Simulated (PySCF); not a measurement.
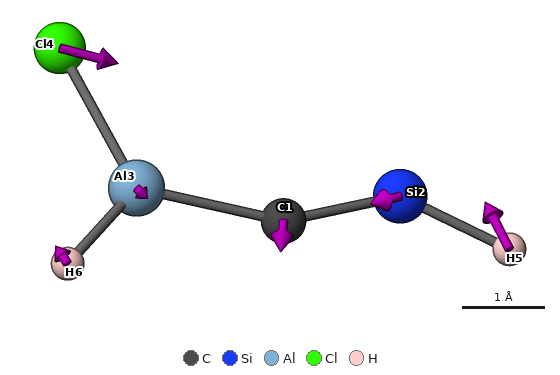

This is a relaxation of CH$_{2}$AlClSi. The starting structure is drawn; purple arrows show the displacements, 10 times their true length. The two geometries are superimposed by the best rigid fit.

The picture is a ball-and-stick view, seen at a tilt.



All numbers below come from PySCF 2.14.0, RKS PBE0-D4/def2-TZVP, density fitting. 

What happened in the run?

Answer. After 8 geometry steps the energy has fallen by 0.54 kcal/mol. Cl4 moves most after the best rigid fit: 0.078 Å. By element the largest moves are Cl 0.078 Å, H 0.074 Å, Si 0.049 Å, C 0.046 Å, Al 0.021 Å. Near-neighbour distances that change, for instance: C1–Si2 1.665 → 1.639 Å, Al3–Cl4 2.123 → 2.102 Å, Si2–H5 1.500 → 1.483 Å, C1–Al3 1.907 → 1.892 Å. Among the angles between lasting bonds that change: Si2–C1–Al3 152.7° → 150.4°, C1–Si2–H5 136.0° → 138.3°.

Timing: the PBE0-D4/def2-TZVP run behind this (6 atoms in its input) took 87 s of wall time on 2 threads of Intel Xeon at 2.6 GHz. The host was shared, so the time is rough.
